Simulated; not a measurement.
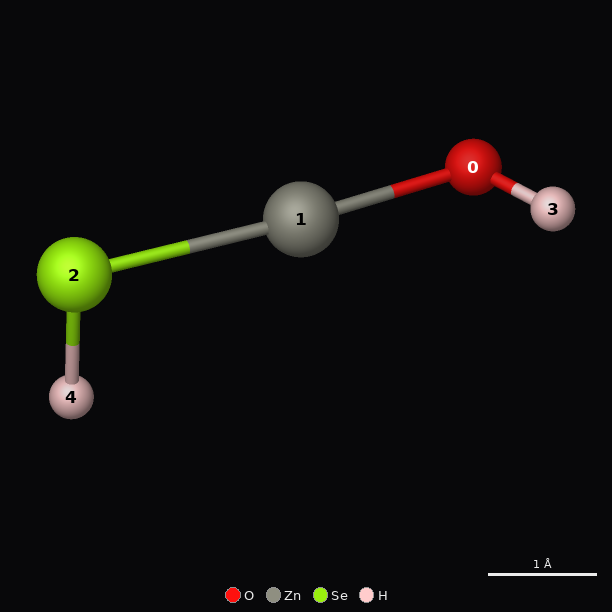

The structure as it stands in the input. Atoms are numbered from 0, in the order of the input.

The calculation was set up as follows.

```yaml
crystal:
  periodic: [false, false, false]
  atoms:
    - {symbol: O, position_ang: [-1.711188, -0.489277, -0.724650]}
    - {symbol: Zn, position_ang: [-0.163759, -0.261554, 0.115889]}
    - {symbol: Se, position_ang: [1.852542, -0.106717, 1.151076]}
    - {symbol: H, position_ang: [-2.372284, 0.187394, -0.568888]}
    - {symbol: H, position_ang: [2.394670, 0.670155, 0.026573]}
basis:
  gaussian: {orbitals: "6-31G*"}
magnetization: {spin_polarized: true, initial_magnetization: 0}
hamiltonian: {xc: {name: r2SCAN}, dispersion: d4}
md: {timestep: 1 fs, n_steps: 50, ensemble: nvt_nose_hoover, temperature: 700, initial_velocities: maxwell_boltzmann, seed: 826}
```

It was started with:

```sh
dft run in.yaml --threads 2 --pin off --events-out ev --progress --plain --max-ram 4352MiB
```

What the program printed (its end):

```
mean field -115831.27769280 eV, -4256.7209419503 hartree, gradient 8.1e-5 eV, S^2 0.000000; 1 other end points of the search recorded, 0 dependent functions left out
the calculation of the forces begins
reference -115831.27771052 eV, -4256.7209426015 hartree; 37, 37 occupied and 53, 53 virtual orbitals, 981 factors
md step    50: t =    50.00 fs  T =   279.1 K  F+E_penalty+E_count = -115831.29622699 eV  E_kin = 0.108217 eV  conserved = -115831.20029540 eV  (31 SCF iters, 3 dispersion substeps)
Total energy: -115831.29624471 eV, -4256.7216237206 hartree
Atom 0 at    -1.632360    -0.654629    -0.625014 Å, force    -1.893003     1.969779     0.244168 eV/Å
Atom 1 at    -0.111760    -0.174243     0.113289 Å, force    -1.248369    -0.442413    -0.281363 eV/Å
Atom 2 at     1.797004    -0.144268     1.133425 Å, force     0.785774     0.502083    -0.216532 eV/Å
Atom 3 at    -2.415142     0.022791    -0.538361 Å, force     2.143124    -1.791737    -0.213625 eV/Å
Atom 4 at     2.164670     0.738033    -0.033913 Å, force     0.212474    -0.237713     0.467352 eV/Å
Dipole moment:    -0.151977     0.419449    -0.064613 e Å
```

The calculation finished and met its thresholds.

The calculation behind this (5 atoms in its input) took 4.8 min of wall time on 2 threads of Arm Neoverse V1. The host was shared with other jobs. The program was a development build.
